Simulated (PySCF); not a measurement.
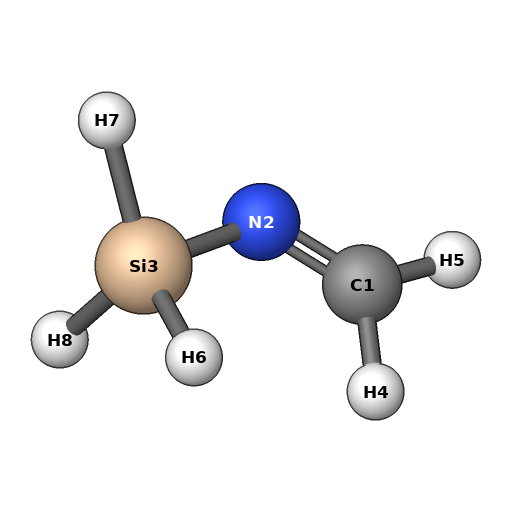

The questions are on Mulliken charges. Geometry: a distorted geometry made from a computed GFN2-xTB structure, not a minimum. Method: PBE0/pcSseg-1, gas phase (PySCF 2.14.0).

Q: Which atom carries the highest charge (most positive or least negative)?

A: Si3 (0.56 e).

Q: And the lowest?

A: N2 (−0.51 e).

List the Mulliken charges.

```
atom  value (e)
  C1      −0.02
  N2      −0.51
 Si3       0.56
  H4       0.07
  H5       0.13
  H6      −0.10
  H7      −0.07
  H8      −0.07
```

Mulliken values depend strongly on the basis set and can even reverse the polarity of a bond.

Run time: the PBE0/pcSseg-1 NMR shielding run behind this (8 atoms in its input) took 4.4 s on one thread (processor not recorded).
